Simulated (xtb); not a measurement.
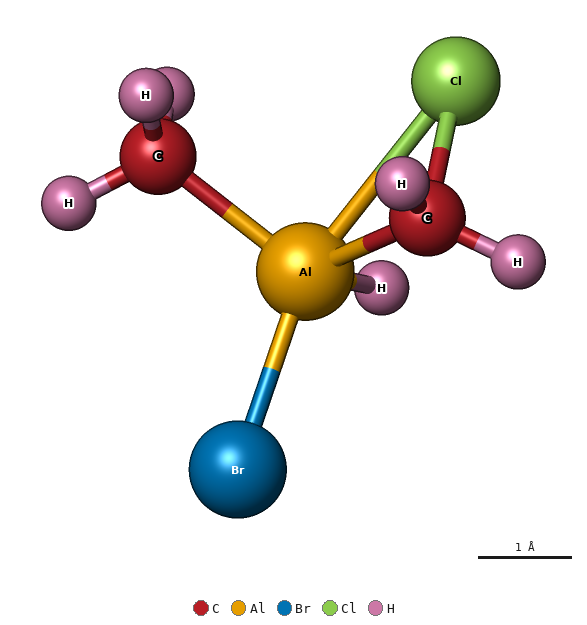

The input geometry (ball-and-stick view, seen at a tilt). Sticks mark near contacts. Bond lengths as drawn: Al–Br 2.33 Å, Al–C 2.03 to 2.06 Å, Al–Cl 2.67 Å, Al–H 1.58 Å, C–Cl 1.81 Å and C–H 1.10 Å.

Geometry relaxation of C$_{2}$H$_{6}$AlBrCl (charge −1) (part 1 of 4)

- system: C$_{2}$H$_{6}$AlBrCl, charge −1
- method: GFN2-xTB (xtb 6.7.1)

The geometry comes from this level: GFN2-xTB.

What the program printed:
```
* xtb version 6.7.1
   ID    Z sym.   atoms
    1    6 C      1, 4
    2   13 Al     2
    3   35 Br     3
    4   17 Cl     5
    5    1 H      6-11

           -------------------------------------------------
          |                Calculation Setup                |
           -------------------------------------------------

          program call               : xtb geom.xyz --chrg -1 --gfn2 --ohess vtight
          coordinate file            : geom.xyz
          omp threads                :                     1

           -------------------------------------------------
          |                 G F N 2 - x T B                 |
           -------------------------------------------------

      * Hamiltonian:
        H0-scaling (s, p, d)           1.850000    2.230000    2.230000
        zeta-weighting                 0.500000
      * Dispersion:
        s8                             2.700000
        a1                             0.520000
        a2                             5.000000
        s9                             5.000000
      * Repulsion:
        kExp                           1.500000    1.000000
        rExp                           1.000000
      * Coulomb:
        alpha                          2.000000
        third order                    shell-resolved
        anisotropic                    true
        a3                             3.000000
        a5                             4.000000
        cn-shift                       1.200000
        cn-exp                         4.000000
        max-rad                        5.000000

          ...................................................
          :                      SETUP                      :
          :.................................................:
          :  # basis functions                  44          :
          :  # atomic orbitals                  41          :
          :  # shells                           19          :
          :  # electrons                        32          :
          :  max. iterations                   250          :
          :  Hamiltonian                  GFN2-xTB          :
          :  restarted?                      false          :
          :  GBSA solvation                  false          :
          :  PC potential                    false          :
          :  electronic temp.          300.0000000     K    :
          :  accuracy                    1.0000000          :
          :  -> integral cutoff          0.2500000E+02      :
          :  -> integral neglect         0.1000000E-07      :
          :  -> SCF convergence          0.1000000E-05 Eh   :
          :  -> wf. convergence          0.1000000E-03 e    :
          :  Broyden damping             0.4000000          :
          :  net charge                         -1          :
          :  unpaired electrons                  0          :
          ...................................................

 iter      E             dE          RMSdq      gap      omega  full diag
   1    -17.3876328 -0.173876E+02  0.820E+00    5.65       0.0  T
   2    -17.4403293 -0.526965E-01  0.610E+00    5.64       1.0  T
   3    -17.4583929 -0.180636E-01  0.370E+00    5.79       1.0  T
   4    -17.4638983 -0.550540E-02  0.199E+00    5.54       1.0  T
   5    -17.4647913 -0.892937E-03  0.708E-01    5.62       1.0  T
   6    -17.4666621 -0.187083E-02  0.749E-01    5.60       1.0  T
   7    -17.4667798 -0.117741E-03  0.594E-01    5.61       1.0  T
   8    -17.4668711 -0.912650E-04  0.270E-01    5.61       1.0  T
   9    -17.4671815 -0.310374E-03  0.194E-01    5.63       1.0  T
  10    -17.4672238 -0.423267E-04  0.900E-02    5.62       1.0  T
  11    -17.4672541 -0.302897E-04  0.199E-02    5.62       1.5  T
  12    -17.4672546 -0.511553E-06  0.115E-02    5.62       2.6  T
  13    -17.4672553 -0.702711E-06  0.515E-03    5.62       5.9  T
  14    -17.4672553 -0.276446E-07  0.332E-03    5.62       9.1  T
  15    -17.4672554 -0.806841E-07  0.990E-04    5.62      30.4  T
  16    -17.4672554 -0.338932E-08  0.335E-04    5.62      89.9  T

   *** convergence criteria satisfied after 16 iterations ***

         #    Occupation            Energy/Eh            Energy/eV
      -------------------------------------------------------------
         1        2.0000           -0.9176619             -24.9709
       ...           ...                  ...                  ...
        10        2.0000           -0.2874112              -7.8209
        11        2.0000           -0.2747900              -7.4774
        12        2.0000           -0.2478810              -6.7452
        13        2.0000           -0.2457649              -6.6876
        14        2.0000           -0.2420329              -6.5861
        15        2.0000           -0.2309173              -6.2836
        16        2.0000           -0.2202831              -5.9942 (HOMO)
        17                         -0.0138651              -0.3773 (LUMO)
        18                          0.0433865               1.1806
        19                          0.0507560               1.3811
        20                          0.0905320               2.4635
        21                          0.1294387               3.5222
       ...                                ...                  ...
        41                          1.6725445              45.5123
      -------------------------------------------------------------
                  HL-Gap            0.2064180 Eh            5.6169 eV
             Fermi-level           -0.1170741 Eh           -3.1857 eV

 SCC (total)                   0 d,  0 h,  0 min,  0.010 sec
 SCC setup                      ...        0 min,  0.000 sec (  1.124%)
 Dispersion                     ...        0 min,  0.000 sec (  0.464%)
 classical contributions        ...        0 min,  0.000 sec (  0.229%)
 integral evaluation            ...        0 min,  0.001 sec ( 13.352%)
 iterations                     ...        0 min,  0.006 sec ( 58.472%)
 molecular gradient             ...        0 min,  0.003 sec ( 25.340%)
 printout                       ...        0 min,  0.000 sec (  0.859%)

         :::::::::::::::::::::::::::::::::::::::::::::::::::::
         ::                     SUMMARY                     ::
         :::::::::::::::::::::::::::::::::::::::::::::::::::::
         :: total energy             -17.358499671357 Eh    ::
         :: gradient norm              0.000798199225 Eh/a0 ::
         :: HOMO-LUMO gap              5.616920026822 eV    ::
         ::.................................................::
         :: SCC energy               -17.467233002702 Eh    ::
         :: -> isotropic ES            0.135662364270 Eh    ::
         :: -> anisotropic ES         -0.008619774204 Eh    ::
         :: -> anisotropic XC         -0.022341434973 Eh    ::
         :: -> dispersion             -0.009399180358 Eh    ::
         :: repulsion energy           0.108733331344 Eh    ::
         :: add. restraining           0.000000000000 Eh    ::
         :: total charge              -1.000000000000 e     ::
         :::::::::::::::::::::::::::::::::::::::::::::::::::::

      -----------------------------------------------------------
     |                   =====================                   |
     |                        A N C O P T                        |
     |                   =====================                   |
     |               Approximate Normal Coordinate               |
     |                Rational Function Optimizer                |
      -----------------------------------------------------------
      -----------------------------------------------------------
     |                   =====================                   |
     |                        A N C O P T                        |
     |                   =====================                   |
     |               Approximate Normal Coordinate               |
     |                Rational Function Optimizer                |
      -----------------------------------------------------------

          ...................................................
          :                      SETUP                      :
          :.................................................:
          :   optimization level         verytight          :
          :   max. optcycles                   220          :
          :   ANC micro-cycles                  20          :
          :   degrees of freedom                27          :
          :.................................................:
          :   RF solver                   davidson          :
          :   write xtbopt.log                true          :
          :   linear?                        false          :
          :   energy convergence         0.1000000E-06 Eh   :
          :   grad. convergence          0.2000000E-03 Eh/α :
          :   maxmium RF displ.          1.0000000          :
          :   Hlow (freq-cutoff)         0.1000000E-01      :
          :   Hmax (freq-cutoff)         5.0000000          :
          :   S6 in model hess.         20.0000000          :
          ...................................................

generating ANC from exact Hessian ...
Using Lindh-Hessian (1995)
 Shifting diagonal of input Hessian by    8.8689435479629014E-003
 Lowest  eigenvalues of input Hessian
    0.000000    0.000000    0.000000    0.000000    0.000000    0.000000
    0.010000    0.010172    0.010627    0.010832    0.011015    0.013541
    0.013759    0.027624    0.030665    0.031514    0.033590    0.056174
 Highest eigenvalues
    0.707772    0.789743    0.994484    1.004152    1.004513    1.009194

........................................................................
.............................. CYCLE    1 ..............................
........................................................................

 iter      E             dE          RMSdq      gap      omega  full diag
   1    -17.4672554 -0.174673E+02  0.241E-04    5.62       0.0  T
   2    -17.4672554 -0.955431E-10  0.156E-04    5.62     192.7  T
   3    -17.4672554 -0.357865E-10  0.138E-04    5.62     217.9  T
     SCC iter.                  ...        0 min,  0.002 sec
     gradient                   ...        0 min,  0.002 sec
 * total energy  :   -17.3584997 Eh     change       -0.2239027E-09 Eh
   gradient norm :     0.0007984 Eh/α   predicted     0.0000000E+00 (-100.00%)
   displ. norm   :     0.0227902 α      lambda       -0.5193212E-05
   maximum displ.:     0.0147900 α      in ANC's #6, #5, #3, ...

........................................................................
.............................. CYCLE    2 ..............................
........................................................................

 iter      E             dE          RMSdq      gap      omega  full diag
   1    -17.4675599 -0.174676E+02  0.828E-02    5.62       0.0  T
   2    -17.4675607 -0.837186E-06  0.580E-02    5.62       1.0  T
   3    -17.4675607  0.413566E-07  0.137E-02    5.62       2.2  T
   4    -17.4675609 -0.225177E-06  0.737E-03    5.62       4.1  T
   5    -17.4675609 -0.213583E-07  0.296E-03    5.62      10.2  T
   6    -17.4675609 -0.477873E-08  0.260E-03    5.62      11.6  T
   7    -17.4675609 -0.489618E-08  0.202E-03    5.62      14.9  T
   8    -17.4675609 -0.307694E-08  0.581E-04    5.62      51.9  T
   9    -17.4675609 -0.493436E-09  0.220E-04    5.62     136.9  T
     SCC iter.                  ...        0 min,  0.003 sec
     gradient                   ...        0 min,  0.002 sec
 * total energy  :   -17.3584978 Eh     change        0.1848208E-05 Eh
   gradient norm :     0.0011342 Eh/α   predicted    -0.2596003E-05 (-240.46%)
   displ. norm   :     0.0138301 α      lambda       -0.5611124E-05
   maximum displ.:     0.0100099 α      in ANC's #6, #1, #3, ...

........................................................................
.............................. CYCLE    3 ..............................
........................................................................

 iter      E             dE          RMSdq      gap      omega  full diag
   1    -17.4674654 -0.174675E+02  0.551E-02    5.62       0.0  T
   2    -17.4674658 -0.352326E-06  0.390E-02    5.62       1.0  T
   3    -17.4674657  0.327169E-07  0.101E-02    5.62       3.0  T
   4    -17.4674659 -0.122942E-06  0.431E-03    5.62       7.0  T
   5    -17.4674659 -0.803534E-08  0.190E-03    5.62      15.9  T
   6    -17.4674659 -0.219496E-08  0.157E-03    5.62      19.3  T
   7    -17.4674659 -0.188266E-08  0.117E-03    5.62      25.9  T
   8    -17.4674659 -0.120018E-08  0.269E-04    5.62     112.0  T
   9    -17.4674659 -0.106301E-09  0.123E-04    5.62     245.4  T
     SCC iter.                  ...        0 min,  0.003 sec
     gradient                   ...        0 min,  0.002 sec
 * total energy  :   -17.3585024 Eh     change       -0.4544418E-05 Eh
   gradient norm :     0.0001605 Eh/α   predicted    -0.2805161E-05 ( -38.27%)
   displ. norm   :     0.0116536 α      lambda       -0.6372025E-06
   maximum displ.:     0.0065375 α      in ANC's #5, #1, #2, ...

........................................................................
.............................. CYCLE    4 ..............................
........................................................................

 iter      E             dE          RMSdq      gap      omega  full diag
   1    -17.4674220 -0.174674E+02  0.971E-03    5.62       0.0  T
   2    -17.4674220 -0.171783E-07  0.680E-03    5.62       4.4  T
   3    -17.4674220  0.442736E-09  0.254E-03    5.62      11.9  T
   4    -17.4674220 -0.276524E-08  0.175E-03    5.62      17.2  T
   5    -17.4674220 -0.123913E-08  0.945E-04    5.62      31.9  T
   6    -17.4674221 -0.346240E-09  0.337E-04    5.62      89.5  T
     SCC iter.                  ...        0 min,  0.002 sec
     gradient                   ...        0 min,  0.002 sec
 * total energy  :   -17.3585031 Eh     change       -0.7497131E-06 Eh
   gradient norm :     0.0001092 Eh/α   predicted    -0.3197885E-06 ( -57.35%)
   displ. norm   :     0.0387521 α      lambda       -0.1501347E-05
   maximum displ.:     0.0273359 α      in ANC's #5, #1, #4, ...

........................................................................
.............................. CYCLE    5 ..............................
........................................................................

 iter      E             dE          RMSdq      gap      omega  full diag
   1    -17.4673464 -0.174673E+02  0.262E-02    5.62       0.0  T
   2    -17.4673465 -0.314676E-07  0.172E-02    5.62       1.7  T
   3    -17.4673465  0.186805E-07  0.414E-03    5.61       7.3  T
   4    -17.4673465 -0.281851E-07  0.174E-03    5.62      17.3  T
   5    -17.4673465 -0.139321E-08  0.889E-04    5.62      33.9  T
   6    -17.4673465 -0.315211E-09  0.385E-04    5.62      78.4  T
     SCC iter.                  ...        0 min,  0.002 sec
     gradient                   ...        0 min,  0.003 sec
 * total energy  :   -17.3585046 Eh     change       -0.1493030E-05 Eh
   gradient norm :     0.0002805 Eh/α   predicted    -0.7528523E-06 ( -49.58%)
   displ. norm   :     0.0313613 α      lambda       -0.9258119E-06
   maximum displ.:     0.0193384 α      in ANC's #5, #1, #2, ...

........................................................................
.............................. CYCLE    6 ..............................
........................................................................

 iter      E             dE          RMSdq      gap      omega  full diag
   1    -17.4673634 -0.174674E+02  0.200E-02    5.62       0.0  T
   2    -17.4673635 -0.612817E-07  0.135E-02    5.62       2.2  T
   3    -17.4673634  0.532534E-08  0.374E-03    5.62       8.1  T
   4    -17.4673635 -0.136067E-07  0.190E-03    5.62      15.9  T
   5    -17.4673635 -0.180641E-08  0.824E-04    5.62      36.6  T
   6    -17.4673635 -0.182681E-09  0.541E-04    5.62      55.7  T
     SCC iter.                  ...        0 min,  0.003 sec
     gradient                   ...        0 min,  0.002 sec
 * total energy  :   -17.3585054 Eh     change       -0.7918293E-06 Eh
   gradient norm :     0.0002211 Eh/α   predicted    -0.4634476E-06 ( -41.47%)
   displ. norm   :     0.0256920 α      lambda       -0.5938435E-06
   maximum displ.:     0.0196805 α      in ANC's #5, #4, #3, ...
```

Cost: the xtb run behind this (11 atoms in its input) took 0.66 s on one thread of AMD EPYC 7R13 (Zen 3). Command: `xtb geom.xyz --chrg -1 --gfn2 --ohess vtight > geom.out 2> xtb.err`. The host was shared with other jobs.
